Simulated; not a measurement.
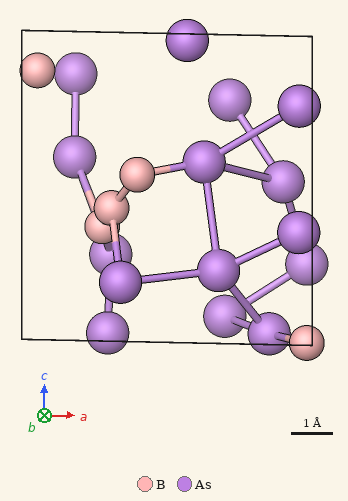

Starting frame of a dynamics run of an amorphous cell of composition BAs3 (20 atoms in the cell). The picture is a ball-and-stick view of the simulation cell, seen along the b axis. Bonds to atoms that aren't drawn are left out.

Method: DFT PBE, scalar-relativistic, plane waves, PAW.

The input:
```yaml
crystal:
  lattice:
    - [7.115002, 0.121684, -0.076226]
    - [0.121684, 7.457979, 0.065573]
    - [-0.076226, 0.065573, 7.560504]
  atoms:
    - { symbol: B, position: [0.0497891401, 0.5030330182, 0.8674880822] }
    - { symbol: B, position: [0.3048120941, 0.495074859, 0.4272211246] }
    - { symbol: B, position: [0.9764424535, 0.3323240671, 0.0038389554] }
    - { symbol: B, position: [0.3933212824, 0.3411829044, 0.5367580453] }
    - { symbol: B, position: [0.2726238101, 0.6874441682, 0.3672792272] }
    - { symbol: As, position: [0.6729108162, 0.4183090982, 0.2320541464] }
    - { symbol: As, position: [0.9488668749, 0.322039578, 0.3604248154] }
    - { symbol: As, position: [0.694466125, 0.9183432984, 0.0844761618] }
    - { symbol: As, position: [0.8471818628, 0.6179575847, 0.0309336093] }
    - { symbol: As, position: [0.9507385981, 0.2672662205, 0.7698502312] }
    - { symbol: As, position: [0.6234824331, 0.4134093352, 0.5823582427] }
    - { symbol: As, position: [0.1816354343, 0.991794533, 0.8588910345] }
    - { symbol: As, position: [0.2914613367, 0.7258208328, 0.0227295666] }
    - { symbol: As, position: [0.9766909652, 0.92093421, 0.2590823749] }
    - { symbol: As, position: [0.3357017787, 0.3233701576, 0.1875159142] }
    - { symbol: As, position: [0.1779081782, 0.8821486426, 0.5899796128] }
    - { symbol: As, position: [0.3020288358, 0.9708620217, 0.276958264] }
    - { symbol: As, position: [0.8953576543, 0.6838461626, 0.5236402413] }
    - { symbol: As, position: [0.7117039815, 0.8317121012, 0.784503906] }
    - { symbol: As, position: [0.5654054589, 0.2693005781, 0.9747039432] }
  symmetry: { detect: false }
basis:
  ecutwfc: 420
  xc_grid: 1
kpoints:
  mp_grid: { grid: [1, 1, 1], shift: [0.25, 0.25, 0.25] }
hamiltonian:
  xc: pbe
scf:
  occupations: { method: fermi_dirac, width: 0.3447 }
  lower_state_search: "off"
  convergence: { dr2_threshold: 1.0e-05 }
output:
  forces: true
  stress: true
md:
  timestep: 1.5
  n_steps: 53
  ensemble: nvt_langevin
  friction: 0.005
  temperature: 4000.0
  initial_velocities: maxwell_boltzmann
  seed: 88238
```

Run as
```bash
dft run input.yaml --threads 2 --pin off --max-ram 5120MiB --backend cpu --events-out ev --progress --plain --runs-dir out
```

> What does the trajectory do?

The mean temperature in the second half is 3665 K (standard deviation 460 K). The potential energy still changes at the end, so equilibrium isn't shown. The potential energy in the second half lies on average 101 meV per atom below the first frame. The mean pressure there is 8.7 GPa. In the second half of the run the atoms are, in the root-mean-square, this far from where they began (common drift taken out): B 1.07 Å, As 0.56 Å. That is already a fair part of the typical shortest distance between atoms in the first frame, about 2.2 Å and still growing, as in a liquid, though 80 fs is too short to measure diffusion. Bond changes: 3 As–B bonds break between 34 fs and 51 fs; 3 As–B bonds form between 40 fs and 60 fs; one B–B bond forms at about 48 fs; one As–As bond breaks at about 78 fs.

Along the run (each row but the first and the last is the mean over the interval that it begins):

```json
{"time (fs)": "0.0", "potential energy (meV/atom)": "0.0", "T (K)": "3800", "p (GPa)": "11.8"}
{"time (fs)": "12.0", "potential energy (meV/atom)": "24.4", "T (K)": "3723", "p (GPa)": "9.7"}
{"time (fs)": "24.0", "potential energy (meV/atom)": "-11.3", "T (K)": "3227", "p (GPa)": "8.1"}
{"time (fs)": "36.0", "potential energy (meV/atom)": "-17.7", "T (K)": "3173", "p (GPa)": "8.9"}
{"time (fs)": "48.0", "potential energy (meV/atom)": "-43.9", "T (K)": "3251", "p (GPa)": "9.0"}
{"time (fs)": "60.0", "potential energy (meV/atom)": "-144.1", "T (K)": "4005", "p (GPa)": "8.1"}
{"time (fs)": "72.0", "potential energy (meV/atom)": "-177.1", "T (K)": "4264", "p (GPa)": "8.4"}
```

The paths of the atoms:

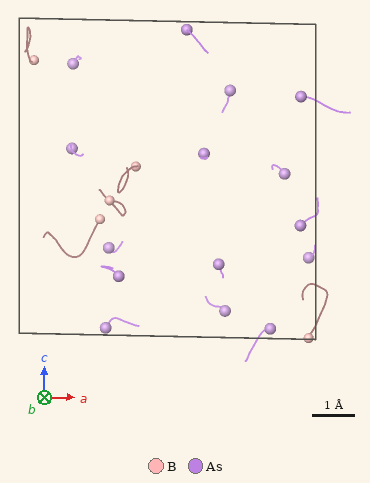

Limits of the set-up: the periodic images lie only 7.1 Å apart, so the values are limited by the cell's size.

Cost: a run of the PBE dynamics calculation behind this (20 atoms in its input) took 7.3 min of wall time on 2 threads of Arm Neoverse N1, with a peak memory of 0.65 GiB. The host was shared with other jobs. The program was a development build.
